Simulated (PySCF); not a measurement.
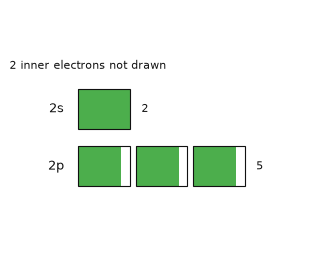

Figure 1. The outer shells of the nominal configuration: a box for each of the 2l + 1 orbitals, shaded by the share of the shell that is filled, with the electron count at the right.

## Atomic calculation for Ne⁺

System: Ne⁺, configuration 1s2 2s2 2p5, multiplicity 2.
Method: unrestricted revPBE, aug-cc-pVQZ plus 1 even-tempered diffuse shell per l, non-relativistic, point nucleus (PySCF).

Input:
```python
from pyscf import gto, scf, dft, mp, cc
import basis_set_exchange as bse
mol = gto.M(atom="Ne 0 0 0", charge=1, spin=1, symmetry="D2h",
            basis=gto.basis.parse(bse.get_basis("aug-cc-pVQZ", elements=["Ne"], fmt="nwchem", augment_diffuse=1)))
mf = dft.UKS(mol, xc="PBE_R,PBE")
mf.irrep_nelec = {'Ag': (2, 2), 'B1u': (1, 1), 'B2u': (1, 1), 'B3u': (1, 0)}
mf.kernel()
```

The script is an equivalent of what the driver set up; the driver started from orbitals of its own, so the log can be shorter than this script's would be, and it computed the properties (radii, ⟨L²⟩, response) afterwards. It held the occupations shell by shell, which the script's counts by irreducible representation don't always enforce.

Hardware: 1 CPU thread, shared host.

Log (extracts):
```
damping factor = 0
level_shift factor = 0
DIIS = <class 'pyscf.scf.diis.CDIIS'>
diis_start_cycle = 1
diis_space = 10
diis_damp = 0
SCF conv_tol = 1e-09
SCF conv_tol_grad = None
number electrons alpha = 5  beta = 4
XC functionals = PBE_R,PBE
    Y. Zhang and W. Yang.,  Phys. Rev. Lett. 80, 890 (1998)
    J. P. Perdew, K. Burke, and M. Ernzerhof.,  Phys. Rev. Lett. 77, 3865 (1996)
    J. P. Perdew, K. Burke, and M. Ernzerhof.,  Phys. Rev. Lett. 78, 1396 (1997)
cycle= 1 E= -128.140033581357  delta_E= -0.00746  |g|= 0.0211  |ddm|= 0.232
cycle= 2 E= -128.140085409398  delta_E= -5.18e-05  |g|= 0.0178  |ddm|= 0.0299
cycle= 3 E= -128.140148444404  delta_E= -6.3e-05  |g|= 0.00102  |ddm|= 0.0165
cycle= 4 E= -128.140148555796  delta_E= -1.11e-07  |g|= 0.000119  |ddm|= 0.000724
cycle= 5 E= -128.140148559107  delta_E= -3.31e-09  |g|= 4.01e-06  |ddm|= 0.000108
cycle= 6 E= -128.140148559113  delta_E= -5.4e-12  |g|= 4.26e-07  |ddm|= 6.05e-06
converged SCF energy = -128.140148559113  <S^2> = 0.75101441  2S+1 = 2.0010141
```

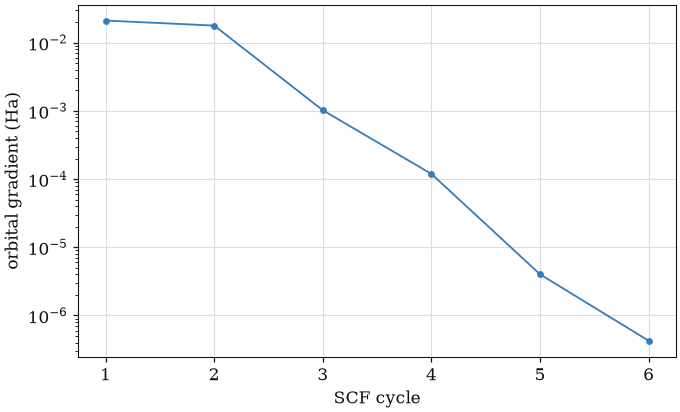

Figure 2. Convergence: orbital gradient against the SCF cycle. The residual falls at every step. It goes from 0.021 to 4.3×10⁻⁷ in 6 steps.

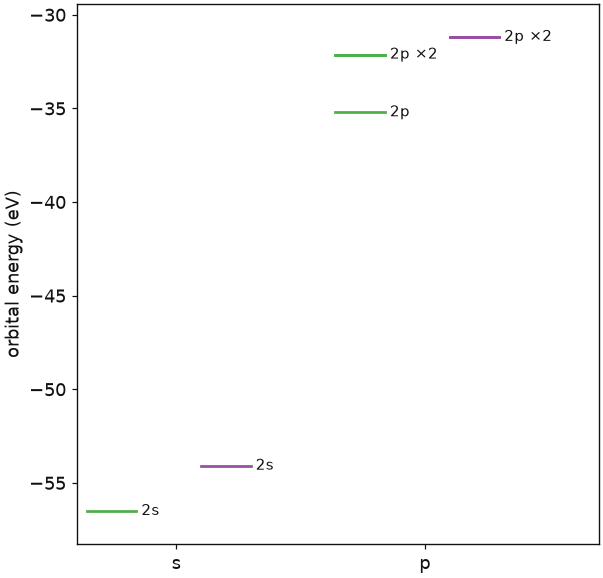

Figure 3. Orbital energies of the mean field, from the top down to −56.5 eV, by angular momentum, α spin at the left of each column and β at the right; ×n counts the orbitals under one label. The highest filled orbital is 2p β at −31.2 eV, the lowest empty one p β at −29.8 eV.

Results in brief:

```
      quantity                     value
       outcome                 converged
  total energy       −128.140149 hartree
kinetic energy        127.858077 hartree
          ⟨S²⟩                     0.751
          ⟨L²⟩                      2.01
SCF iterations                         6
      CPU time  0.73 s (integrals apart)
```
